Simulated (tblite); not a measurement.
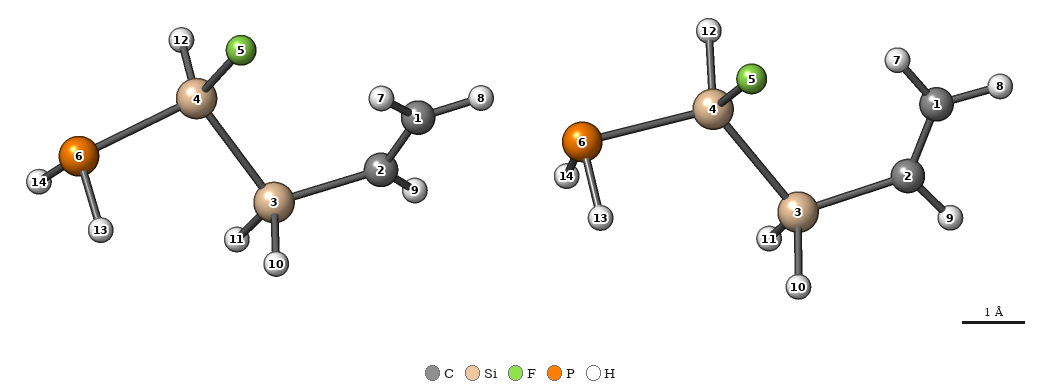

Two geometries of C$_{2}$H$_{8}$FPSi$_{2}$, drawn at one scale. One is the start of a relaxation, the other its converged end. Style: ball-and-stick. Shown at a tilt.

The calculation used GFN2-xTB geometry optimisation, gas phase in tblite 0.8.0. 

Which of the two is the end point?

Answer. The right one is the relaxed one. H7 moves most after the best rigid fit: 0.89 Å. Largest moves by element: H 0.89 Å, F 0.54 Å, C 0.36 Å, P 0.36 Å, Si 0.23 Å. Some distances before and after: Si3–Si4 2.235 → 2.327 Å, P6–H13 1.467 → 1.385 Å, Si4–F5 1.705 → 1.624 Å, P6–H14 1.462 → 1.384 Å. Bond angles that change, for instance: H13–P6–H14 108.7° → 92.3°, Si3–Si4–P6 105.0° → 118.1°, Si4–P6–H14 105.8° → 94.0°. Among other motions, groups turn about C2–Si3 by about 35°. After 114 geometry steps the energy has fallen by 92.2 kJ/mol. Cost: 1.3 s on 1 thread of Arm Neoverse N1 (shared host).
